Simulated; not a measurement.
**GaN (P6_3mc): bands and screening cutoff converge together**

Can the band sum of G0W0 be converged at a fixed screening cutoff? A test on GaN (P6_3mc).

Calculated with an electronic-structure code; G0W0 on PBE, plane waves, PAW; PAW set soft_1.

The database entry behind the starting cell has ideal inner coordinates that were not refined, so it need not match the best structure at ambient conditions.

### 1. The structure

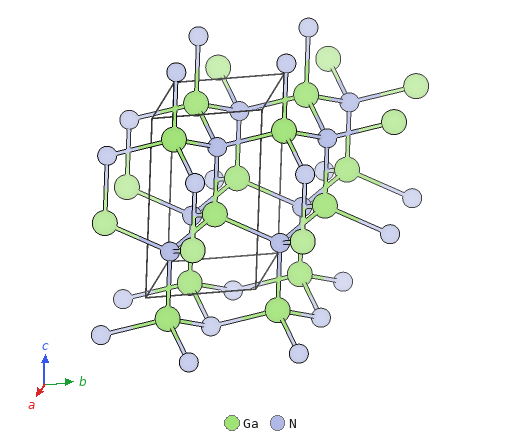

Start, viewed slightly off an axis; gallium green, nitrogen light blue. 2×2×1 cells are drawn. Some periodic images of atoms are drawn too.

Coordinates:

```
Ga N
1.0
     3.19000    0.00000    0.00000
    -1.59500    2.76262    0.00000
     0.00000    0.00000    5.18900
Ga N
2 2
Direct
  0.66667 0.33333 0.00000
  0.33333 0.66667 0.50000
  0.66667 0.33333 0.37500
  0.33333 0.66667 0.87500
```

The cell and positions come from the Crystallography Open Database and are kept as given unless a step says otherwise.

### 2. 36 empty bands, screening to 50 eV

G0W0 replaces the xc potential by the self-energy, built once from these orbitals. Only a window of levels is corrected, while the sums run over the empty bands that the input names. This step takes PAW set soft_1 files.

File input.yaml:

```yaml
crystal:
  lattice:
    - [3.19, 0.0, 0.0]
    - [-1.595, 2.7626210381, 0.0]
    - [0.0, 0.0, 5.189]
  atoms:
    - { symbol: Ga, position: [0.6666666667, 0.3333333333, 0.0] }
    - { symbol: Ga, position: [0.3333333333, 0.6666666667, 0.5] }
    - { symbol: "N", position: [0.6666666667, 0.3333333333, 0.375] }
    - { symbol: "N", position: [0.3333333333, 0.6666666667, 0.875] }
kpoints:
  mp_grid: { grid: [6, 6, 4] }
hamiltonian:
  xc: pbe
  pseudopotentials: { kind: paw, paw: { folder: soft_1 } }
scf:
  occupations: { method: fixed }
gw:
  n_empty_bands: 36
  ecut_chi: 50
  qp_bands: [v2, c2]
  qp_kpoints: band_edges
  screening: { model: contour_deformation }
```

Launch:

```console
> dft run input.yaml --threads 3 --pin off --max-ram 92160MiB --backend cuda --events-out ev --progress --plain --runs-dir out --devices 1 --max-vram 13GiB
```

Numbers of over 12 decimals in the logs are rounded to 6 here.

Output:

```text
GPUs: using 1 of 1 available (devices: 1).
Engine: dft, x86_64-unknown-linux-gnu
Pseudopotentials: kind: paw
Pseudopotential: Ga, paw, valence charge 13, recommended cutoff 420 eV (normal), soft_1/Ga.paw
Pseudopotential: N, paw, valence charge 5, recommended cutoff 420 eV (normal), soft_1/N.paw
Functional definition: PBE
  parameter kappa = 0.804
  parameter beta = 0.066725
  exchange = pbe_x(kappa = kappa, mu = beta*pi^2/3)
  correlation = pbe_c(beta = beta)
device memory: the entry about to start is reckoned to put 0.6 GiB on a device that reports 54.5 GiB free (of which the cap on the GPU budget leaves the run 13.0 GiB)
GPU FFT provider: cuFFT
GPU libraries: cuBLAS 13.8.2, cuFFT 12.4.0, cuSOLVER 12.3.4
Crystal: 4 atoms, lattice volume = 45.729 Å³
Basis set: ecut = 420 eV, 917 PW (Γ)
Bands: 22, of which v1, the nominal top of the filled ones, is band 18 counted from 1 (17 counted from 0)
Symmetry: 12 space group operations
Space group: P63mc (ITA 186), of the structure as read, at distance tolerance 3.6e-5 Å
k-points: 21 of 144 (time reversal used)
Non-local potential: Ga, projectors of the file, l = 0: 2, l = 1: 2, l = 2: 3, l = 3: 1
Non-local potential: N, projectors of the file, l = 0: 2, l = 1: 2, l = 2: 1
PAW form: soft (Blöchl's): semilocal exchange-correlation on the pseudo side does not see the compensation charge
PAW one-centre angular grid: Ga, 590 points (default); XC on 64 Gauss nodes
PAW one-centre angular grid: N, 110 points (default); XC on 64 Gauss nodes
Initial density: superposition of atomic densities (chi_scale 0.1, normalization cell, long waves kept (reshape's long-wave potential 0.00 eV rms))
Initial wavefunctions: pseudopotential atomic-orbital guess
GPU buffer pool allocated for 20736 grid points (all kernels)
GPU transforms: local potential and band sums: pruned to the plane-wave sphere, on 24×24×36
Functional: x = pbe(κ = 0.804, μ = 0.219515), c = pbe(β = 0.066725)
SCF iter   1: F=—  HF=-8337.203660 eV  |F-HF|=—  |Δ(HF+E_count)|=         —  Δρ=1.13e-1  dr2=5.09e0  ethr=3.10e-3  ⟨swp⟩=4.0  Hψ=1676  notcnv=0  defer=6
preconditioner: auto → Resta (q_TF=auto, 2.622 Å⁻¹)  ε∞=4.8  [insulator: Δε(μ)=2.712 eV  Ē_g=16.854 eV  n_scr=22 (ndim 8)  ℏωp=32.9 eV  f_vac=0.000  ε∞_Penn≈4.8]
SCF iter   2: F=—  HF=-8335.919140 eV  |F-HF|=—  |Δ(HF+E_count)|=    1.28e0  Δρ=4.68e-2  dr2=5.39e-1  ethr=3.10e-3  ⟨swp⟩=2.0  Hψ=1077  notcnv=0  defer=17
SCF iter   3: F=—  HF=-8335.833719 eV  |F-HF|=—  |Δ(HF+E_count)|=   8.54e-2  Δρ=1.84e-2  dr2=1.11e-1  ethr=1.50e-3  ⟨swp⟩=2.0  Hψ=674  notcnv=0  defer=40
SCF iter   4: F=—  HF=-8335.820793 eV  |F-HF|=—  |Δ(HF+E_count)|=   1.29e-2  Δρ=3.22e-3  dr2=5.86e-3  ethr=3.10e-4  ⟨swp⟩=3.0  Hψ=881  notcnv=0  defer=40
SCF iter   5: F=—  HF=-8335.819480 eV  |F-HF|=—  |Δ(HF+E_count)|=   1.31e-3  Δρ=2.80e-3  dr2=2.13e-3  ethr=1.63e-5  ⟨swp⟩=2.0  Hψ=880  notcnv=0  defer=40
SCF iter   6: F=—  HF=-8335.820879 eV  |F-HF|=—  |Δ(HF+E_count)|=   1.40e-3  Δρ=7.59e-4  dr2=2.05e-4  ethr=5.91e-6  ⟨swp⟩=2.9  Hψ=884  notcnv=0  defer=40
SCF iter   7: F=—  HF=-8335.821055 eV  |F-HF|=—  |Δ(HF+E_count)|=   1.75e-4  Δρ=1.30e-4  dr2=8.75e-6  ethr=5.70e-7  ⟨swp⟩=2.0  Hψ=857  notcnv=0  defer=38
SCF iter   8: F=—  HF=-8335.821065 eV  |F-HF|=—  |Δ(HF+E_count)|=   1.04e-5  Δρ=1.82e-5  dr2=1.24e-7  ethr=2.43e-8  ⟨swp⟩=2.0  Hψ=840  notcnv=0
SCF iter   9: F=-8335.821065 eV  HF=-8335.821065 eV  |F-HF|=3.07e-9  |Δ(HF+E_count)|=   1.97e-7  Δρ=2.62e-6  dr2=3.38e-9  ethr=2.78e-10  ⟨swp⟩=4.1  Hψ=1511  notcnv=0
SCF 1 converged in 9 iterations: F = -8335.821065 eV  dr2 = 3.38e-9
[...]
device memory: the entry about to start is reckoned to put 0.7 GiB on a device that reports 53.3 GiB free (of which the cap on the GPU budget leaves the run 13.0 GiB)
NSCF: frozen V_eff on 21 k-points, pencils in batches of 32, up to order 88
[...]
device memory: the entry about to start is reckoned to put 1.0 GiB on a device that reports 55.2 GiB free (of which the cap on the GPU budget leaves the run 13.0 GiB)
NSCF: frozen V_eff on 21 k-points, pencils in batches of 32, up to order 236
G₀W₀ screening: q 1/21
[... further progress lines ...]
SCF converged after 9 iterations
Free energy (F): -8335.821065 eV
Harris-Foulkes:  -8335.821065 eV  (|F-HF|=3.07e-9)
Internal energy: -8335.821065 eV  (E = F + TS)
E sigma→0 (E₀):  -8335.821065 eV
Fermi energy:    9.680356 eV
--- Per-component energies (eV) ---
  E_band       = -10.870753
  E_kinetic    = 481.924142
  E_local      = -2834.648956  (includes V_loc(G=0)·N_el)
  E_nonlocal   = -109.339116
  E_hartree    = 1792.821324
  E_xc         = -244.713228
  E_vxc        = -261.990450  (∫ρ·V_xc dr)
  E_paw        = -4249.358194  (= ΣΔE_a)
  E_vpaw       = -872.461541  (= ΣTr[D̂ρ^β])
  E_aug_tail   = 0.001510  (compensation charges beyond the density's cutoff)
  E_ewald      = -3172.508547
  E_smearing   = -0.000000  (= −TS)
  E_closure    = -0.000000  (closes the sum)
  Σ components = -8335.821065   (vs F -8335.821065, Δ=0.00e0)
--- Band table (eV; the first three rows and the last of 21) ---
  k-point 0: bands = [... 14 lower, 8.6362, 9.6161, 9.6804, 9.6804, 11.5708, 13.9224, 18.8640, 19.5628]
  k-point 1: bands = [... 14 lower, 8.7826, 8.7826, 9.5208, 9.5208, 12.7681, 14.0264, 18.4765, 19.2403]
  k-point 2: bands = [... 14 lower, 9.1450, 9.1450, 9.1450, 9.1450, 13.9058, 13.9058, 18.1603, 18.1603]
  k-point 20: bands = [... 14 lower, 5.5091, 5.5091, 8.1880, 8.1880, 16.0948, 16.0948, 16.9773, 16.9773]
--- G₀W₀: contour deformation, 6 samples at zero and on the imaginary axis and 2 off it, 144 q-points, 36 empty bands' worth ---
  eigenvalues of the whole cell's RPA ε∞ on this k-mesh (on a slab, of 1 + 4πα/V) = 6.1109, 6.1670, 6.1670; static W/v taken at q = 0 is 0.162567
  bands read: the sum over 54 bands ends inside a degenerate multiplet in 2 slots, whose members it reads at an even weight; the widest, k=0: bands 54 to 55 (counted from 1) at 1/2 each
  gw.qp_kpoints: band_edges: 15 of 21 stored k-points solved, in 1 pass; an edge of the gap read off the rows below is read off those points alone
    valence top: of the k-points left out ik 12 came nearest to being solved in a further pass, in band 18 (counted from 1, as in the quasiparticle table): it holds the edge there only if its correction is more favourable than any solved in that band by at least 0.924 eV; those differ by 0.412 eV
    conduction bottom: of the k-points left out ik 12 came nearest to being solved in a further pass, in band 19 (counted from 1, as in the quasiparticle table): it holds the edge there only if its correction is more favourable than any solved in that band by at least 2.631 eV; those differ by 0.764 eV
  `?` marks the rows in doubt; gw_qp.tsv's column doubts and the gw_qp event give each row's grounds
    ik  band        ε_KS         Σx   Σc(E_QP)       V_xc       Z   E_QP_lin       E_QP  E_QP is
     0    17      9.6804   -23.8574     3.5953   -20.2303  0.7780     9.6485     9.6485  root
     0    18      9.6804   -23.8574     3.5953   -20.2303  0.7780     9.6485     9.6485  root
     0    19     11.5708   -11.5392    -3.3371   -15.7696  0.8126    12.4747    12.4640  root
     0    20     13.9224   -10.1834    -3.9630   -15.2907  0.8144    15.0892    15.0667  root
     1    17      9.5208   -23.7219     3.6379   -20.0301  0.7773     9.4668     9.4668  root
     1    18      9.5208   -23.7219     3.6379   -20.0301  0.7773     9.4668     9.4668  root
     1    19     12.7681   -12.2078    -3.2262   -16.4935  0.8030    13.8447    13.8276  root
     1    20     14.0264   -10.1639    -3.9829   -15.3102  0.8116    15.2136    15.1897  root
     2    17      9.1450   -23.3824     3.7215   -19.5598  0.7757     9.0438     9.0440  root
     2    18      9.1450   -23.3824     3.7215   -19.5598  0.7757     9.0438     9.0440  root
     2    19     13.9058   -10.8618    -3.8392   -15.8898  0.8028    15.1204    15.0946  root
     2    20     13.9058   -10.8618    -3.8392   -15.8898  0.8028    15.1204    15.0946  root
     3    17      9.3300   -23.3912     3.6130   -19.7130  0.7772     9.2648     9.2648  root
     3    18      9.4436   -23.6151     3.6528   -19.9047  0.7769     9.3859     9.3860  root
[...]
18    19     14.8085    -7.4426    -3.8938   -11.8406  0.8199    15.3163    15.3128  root
    18    20     17.4614   -11.2866    -4.8642   -17.9138  0.7730    19.3734    19.2244  root ?
    20    17      8.1880   -22.2764     3.8744   -18.2403  0.7705     8.0259     8.0263  root
    20    18      8.1880   -22.2764     3.8744   -18.2403  0.7705     8.0259     8.0263  root
    20    19     16.0948    -9.5392    -4.2978   -14.9797  0.8079    17.2636    17.2376  root
    20    20     16.0948    -9.5392    -4.2978   -14.9797  0.8079    17.2636    17.2376  root
```

It took 12 s on 1 × NVIDIA H100 80GB HBM3 (shared by 6 runs) with 3 threads of AMD EPYC 7R13 (Zen 3), shared host; peak memory 0.99 GiB.

Reading the cycles: dr2 is the Hartree energy of the density residual (eV), the measure of convergence; HF is the Harris–Foulkes estimate of the energy, which meets the free energy F at convergence.

This step gave:

```
bands summed                                 : 54
RPA ε∞ on this mesh (eigenvalues)            : 6.111, 6.167, 6.167
plane waves in the screening matrix          : 35
q-points in the mesh                         : 144
G0W0 gap on the mesh                         : 2.816 eV
k of the valence top                         : 0, 0, 0
k of the conduction bottom                   : 0, 0, 0
starting gap on the mesh                     : 1.890 eV
Z at the valence top                         : 0.7780
Z at the conduction bottom                   : 0.8126
least direct G0W0 gap on the computed points : 2.816 eV
```

The gap on the mesh goes from 1.89 eV to 2.82 eV, a correction of +0.93 eV. Between the two edge states, bare exchange in place of the xc potential would open the gap by 7.86 eV, and correlation takes back 6.93 eV.

### 3. 190 empty bands, screening to 50 eV

Edit input.yaml of step 2 so:

```diff
@@ -18,3 +18,3 @@
 gw:
-  n_empty_bands: 36
+  n_empty_bands: 190
   ecut_chi: 50
```

Output:

```text
GPUs: using 1 of 1 available (devices: 1).
[...]
GPU FFT provider: cuFFT
GPU libraries: cuBLAS 13.8.2, cuFFT 12.4.0, cuSOLVER 12.3.4
Crystal: 4 atoms, lattice volume = 45.729 Å³
Basis set: ecut = 420 eV, 917 PW (Γ)
Bands: 22, of which v1, the nominal top of the filled ones, is band 18 counted from 1 (17 counted from 0)
Symmetry: 12 space group operations
[...]
k-points: 21 of 144 (time reversal used)
[...]
1    20     14.0264   -10.1639    -4.3734   -15.3102  0.8127    14.8077    14.7992  root
[...]
20    17      8.1880   -22.2764     3.6441   -18.2403  0.7725     7.7936     7.7960  root
    20    18      8.1880   -22.2764     3.6441   -18.2403  0.7725     7.7936     7.7960  root
    20    19     16.0948    -9.5392    -4.7034   -14.9797  0.8088    16.8409    16.8320  root
    20    20     16.0948    -9.5392    -4.7034   -14.9797  0.8088    16.8409    16.8320  root
[key lines of the parts left out:]
SCF converged after 9 iterations
Free energy (F): -8335.821065 eV
Fermi energy:    9.680356 eV
```

The job ended after 16 s (1 × NVIDIA H100 80GB HBM3 (shared by 6 runs) with 3 threads; peak memory 1.2 GiB; 17 s of CPU time).

This step gave:

| Property | Result |
| --- | --- |
| bands summed | 208 |
| RPA ε∞ on this mesh (eigenvalues) | 6.162, 6.212, 6.212 |
| plane waves in the screening matrix | 35 |
| G0W0 gap on the mesh | 2.709 eV |
| k of the valence top | 0, 0, 0 |
| k of the conduction bottom | 0, 0, 0 |
| starting gap on the mesh | 1.890 eV |
| least direct G0W0 gap on the computed points | 2.709 eV |

Against the run with 6×6×4 mesh, 36 empty bands, screening to 50 eV, PAW set soft_1 files, the gap moves by −0.11 eV.

### 4. 103 empty bands, screening to 100 eV

Another rung: the empty bands reach about as high as the screening cutoff, so the two stay in balance.

Edit input.yaml of step 3 so:

```diff
@@ -18,4 +18,4 @@
 gw:
-  n_empty_bands: 190
-  ecut_chi: 50
+  n_empty_bands: 103
+  ecut_chi: 100
   qp_bands: [v2, c2]
```

Output:

```text
GPUs: using 1 of 1 available (devices: 1).
[...]
GPU FFT provider: cuFFT
GPU libraries: cuBLAS 13.8.2, cuFFT 12.4.0, cuSOLVER 12.3.4
Crystal: 4 atoms, lattice volume = 45.729 Å³
Basis set: ecut = 420 eV, 917 PW (Γ)
Bands: 22, of which v1, the nominal top of the filled ones, is band 18 counted from 1 (17 counted from 0)
Symmetry: 12 space group operations
[...]
k-points: 21 of 144 (time reversal used)
[...]
1    20     14.0264   -10.1639    -4.3305   -15.3102  0.8080    14.8516    14.8421  root
[...]
20    17      8.1880   -22.2764     3.4881   -18.2403  0.7663     7.6352     7.6400  root
    20    18      8.1880   -22.2764     3.4881   -18.2403  0.7663     7.6352     7.6400  root
    20    19     16.0948    -9.5392    -4.6651   -14.9797  0.8054    16.8802    16.8702  root
    20    20     16.0948    -9.5392    -4.6651   -14.9797  0.8054    16.8802    16.8702  root
[key lines of the parts left out:]
SCF converged after 9 iterations
Free energy (F): -8335.821065 eV
Fermi energy:    9.680356 eV
```

Elapsed: 16 s, on 1 × NVIDIA H100 80GB HBM3 (shared by 6 runs) with 3 threads; peak memory 1.1 GiB.

The G0W0 gap on the mesh is 2.994 eV.

### 5. 539 empty bands, screening to 100 eV

Edit input.yaml of step 4 so:

```diff
@@ -18,3 +18,3 @@
 gw:
-  n_empty_bands: 103
+  n_empty_bands: 539
   ecut_chi: 100
```

Output:

```text
GPUs: using 1 of 1 available (devices: 1).
[...]
GPU FFT provider: cuFFT
GPU libraries: cuBLAS 13.8.2, cuFFT 12.4.0, cuSOLVER 12.3.4
Crystal: 4 atoms, lattice volume = 45.729 Å³
Basis set: ecut = 420 eV, 917 PW (Γ)
Bands: 22, of which v1, the nominal top of the filled ones, is band 18 counted from 1 (17 counted from 0)
Symmetry: 12 space group operations
[...]
k-points: 21 of 144 (time reversal used)
[...]
1    20     14.0264   -10.1639    -4.5617   -15.3102  0.8084    14.6154    14.6110  root
[...]
20    17      8.1880   -22.2764     3.3230   -18.2403  0.7667     7.4666     7.4750  root
    20    18      8.1880   -22.2764     3.3230   -18.2403  0.7667     7.4666     7.4750  root
    20    19     16.0948    -9.5392    -4.8856   -14.9797  0.8058    16.6544    16.6498  root
    20    20     16.0948    -9.5392    -4.8856   -14.9797  0.8058    16.6544    16.6498  root
[key lines of the parts left out:]
SCF converged after 9 iterations
Free energy (F): -8335.821065 eV
Fermi energy:    9.680356 eV
```

Run time: 51 s. Hardware: 1 × NVIDIA H100 80GB HBM3 (shared by 6 runs) with 3 threads; peak memory 1.6 GiB.

The G0W0 gap on the mesh is 2.963 eV.

### 6. 36 empty bands, screening to 150 eV

Edit input.yaml of step 5 so:

```diff
@@ -18,4 +18,4 @@
 gw:
-  n_empty_bands: 539
-  ecut_chi: 100
+  n_empty_bands: 36
+  ecut_chi: 150
   qp_bands: [v2, c2]
```

Output:

```text
GPUs: using 1 of 1 available (devices: 1).
[...]
GPU FFT provider: cuFFT
GPU libraries: cuBLAS 13.8.2, cuFFT 12.4.0, cuSOLVER 12.3.4
Crystal: 4 atoms, lattice volume = 45.729 Å³
Basis set: ecut = 420 eV, 917 PW (Γ)
Bands: 22, of which v1, the nominal top of the filled ones, is band 18 counted from 1 (17 counted from 0)
Symmetry: 12 space group operations
[...]
k-points: 21 of 144 (time reversal used)
[...]
18    20     17.4614   -11.2866    -4.9068   -17.9138  0.7661    19.3083    19.1818  root ?
    20    17      8.1880   -22.2764     3.8336   -18.2403  0.7638     7.9849     7.9855  root
    20    18      8.1880   -22.2764     3.8336   -18.2403  0.7638     7.9849     7.9855  root
    20    19     16.0948    -9.5392    -4.2304   -14.9797  0.8050    17.3349    17.3049  root
    20    20     16.0948    -9.5392    -4.2304   -14.9797  0.8050    17.3349    17.3049  root
[key lines of the parts left out:]
SCF converged after 9 iterations
Free energy (F): -8335.821065 eV
Fermi energy:    9.680356 eV
```

The job ended after 14 s (1 × NVIDIA H100 80GB HBM3 (shared by 6 runs) with 3 threads; peak memory 1.1 GiB; 15 s of CPU time).

The G0W0 gap on the mesh is 3.003 eV.

### 7. 190 empty bands, screening to 150 eV

Edit input.yaml of step 6 so:

```diff
@@ -18,3 +18,3 @@
 gw:
-  n_empty_bands: 36
+  n_empty_bands: 190
   ecut_chi: 150
```

Output:

```text
GPUs: using 1 of 1 available (devices: 1).
[...]
GPU FFT provider: cuFFT
GPU libraries: cuBLAS 13.8.2, cuFFT 12.4.0, cuSOLVER 12.3.4
Crystal: 4 atoms, lattice volume = 45.729 Å³
Basis set: ecut = 420 eV, 917 PW (Γ)
Bands: 22, of which v1, the nominal top of the filled ones, is band 18 counted from 1 (17 counted from 0)
Symmetry: 12 space group operations
[...]
k-points: 21 of 144 (time reversal used)
[...]
1    20     14.0264   -10.1639    -4.5017   -15.3102  0.8069    14.6764    14.6709  root
[...]
20    17      8.1880   -22.2764     3.2805   -18.2403  0.7641     7.4228     7.4324  root
    20    18      8.1880   -22.2764     3.2805   -18.2403  0.7641     7.4228     7.4324  root
    20    19     16.0948    -9.5392    -4.8129   -14.9797  0.8047    16.7285    16.7224  root
    20    20     16.0948    -9.5392    -4.8129   -14.9797  0.8047    16.7285    16.7224  root
[key lines of the parts left out:]
SCF converged after 9 iterations
Free energy (F): -8335.821065 eV
Fermi energy:    9.680356 eV
```

The job ended after 24 s (1 × NVIDIA H100 80GB HBM3 (shared by 6 runs) with 3 threads; peak memory 1.2 GiB; 39 s of CPU time).

The G0W0 gap on the mesh is 3.038 eV.

(Continued in part 2 of 2.)

[Paths, hosts, dates, memory and timing lines, banners, echoed tables and standing remarks are left out of the program output.]

[Logs are printed without paths, hosts, clocks, repeated set-up lines and the standing remarks that a program may print on its own settings, such as how far it seeks lower states.]

[Runs of the session that timed out or met a known fault of the program may be left out.]

[Cells called generated may have been cut or substituted from an entry of the Crystallography Open Database or the Materials Project.]

[Hosts, paths, dates, database ids (printed as entryN), source tags and the programs' standing remarks are cut or masked in the printed files.]
